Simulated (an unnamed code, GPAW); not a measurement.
# Ag chain with CO on top of one atom: current against bias, fitted and tested on a withheld row

System: Ag chain with CO on top of one atom, 13 Ag, 1 C and 1 O in the cell. Cell as run: a = 9.000, b = 9.000, c = 34.580 Å, angles 90.0, 90.0, 90.0°, 15 atoms.

Method: GPAW LCAO, PAW setups; Landauer transmission from Green's functions with principal layers (ASE), zero bias; GPAW LCAO, PAW setups; Landauer transmission from Green's functions with principal layers (ASE), zero bias (GPAW 26.7.0). Settings shared by all rows: DZP basis, PBE, grid spacing 0.18 Å, smearing width 0.1 eV, energies (-2, 2, 0.05) eV, broadening 0.0001 eV, 1×1×3 SCF mesh, 11 k-points along the leads, period 10.64 Å, temperature 300 K. The geometry was built from estimated bond lengths and not relaxed, so the numbers describe this model structure. The run had no spin polarisation, so a magnetic state, which chains and small molecules with open shells often have, wasn't tested. The currents use the zero-bias T(E) throughout, which holds only while the bias is small against the distance to the nearest feature.

Current through one cell, from the zero-bias transmission. not self-consistent under bias; the bias window is split evenly.

Results; the value marked ? is withheld:

```csv
bias (V),current (μA)
0.1,0.4828
0.2,1.005
0.5,3.105
1,8.968
1.5,?
2,29.03
```

**Question.** What current should the row at bias = 1.5 V hold? Fit a suitable law to the other rows.

**Law.** With a transmission fixed at zero bias and a window split evenly, the current is odd in the bias: the first term is the conductance and the next ones follow the change of the transmission across the window. In symbols, I = c1 V + c3 V³ + c5 V⁵, with current in μA.

**Fit.** Least squares on 5 rows gives c1 = 5.0744, c3 = 4.4109 and c5 = -0.51269.

```csv
bias (V),computed,fit,computed − fit
0.1,0.4828,0.5118,-0.029
0.2,1.005,1.05,-0.045
0.5,3.105,3.073,0.032
1,8.968,8.973,-0.0046
2,29.03,29.03,8.0e-5
```

In this fit the linear term is a conductance of 0.0655 G₀ (G₀ = 77.48 μS).

**Prediction.** At bias = 1.5 V the law predicts 18.61 μA. The computed value is 17.7 μA, 0.91 below the prediction (4.9 % of it). The row lies between fitted rows, so this is an interpolation.

So the prediction fails: the law follows the fitted rows but not this one.

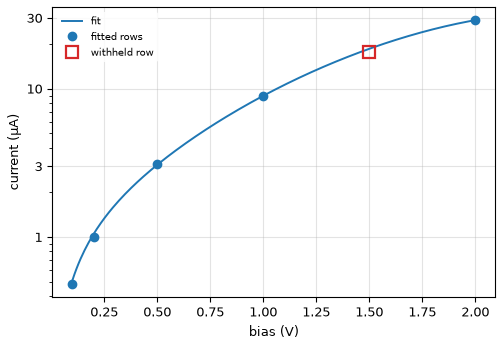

The rows, the fitted law and the withheld row.

Measured cost: 94 s on 2 threads of Arm Neoverse V2, shared host (GPAW, transmission, PBE, LCAO, Ag13CO, 15 atoms, k-mesh 1×1×3, basis dzp, transverse mesh 1×1).

[Logs are printed without paths, hosts, clocks, repeated set-up lines and the standing remarks that a program may print on its own settings, such as how far it seeks lower states.]

[Hosts, paths, dates, database ids (printed as entryN), source tags and the programs' standing remarks are cut or masked in the printed files.]
